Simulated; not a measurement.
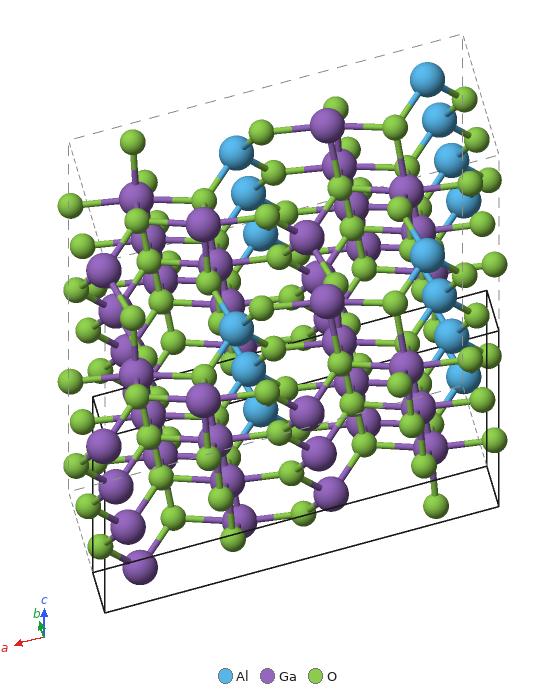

The crystal in a ball-and-stick representation, seen from a general direction. Shown are 1×3×2 repeats of the conventional unit cell, one of them outlined in solid lines.

AlGa3O6, space group Cm (No. 8), a = 12.37 Å, b = 3.05 Å, c = 5.82 Å, α = 90.00°, β = 103.50°, γ = 90.00°.

Method used: DFT PBE, scalar-relativistic, plane waves, PAW. It ran with a kinetic-energy cutoff of 420 eV, k-points about 0.28 Å⁻¹ apart, no spin polarisation.

**Does it come out as a metal, or with a gap?**

A semiconductor at this level, with a gap of 2.53 eV on the k-mesh (the true edges may lie between mesh points, so the gap can be somewhat smaller).

It goes back to a structure type filled with these elements by a generator (whether the compound takes this form wasn't checked). The structure drawn was relaxed with DFT PBE, scalar-relativistic, plane waves, PAW.

Run time: a run of the PBE cell relaxation behind this (10 atoms in its input) needed 45 s of wall time on 4 threads of Intel Xeon 6975P-C (Granite Rapids), with a peak memory of 0.61 GiB. The host was shared with other jobs. The program was a development build.
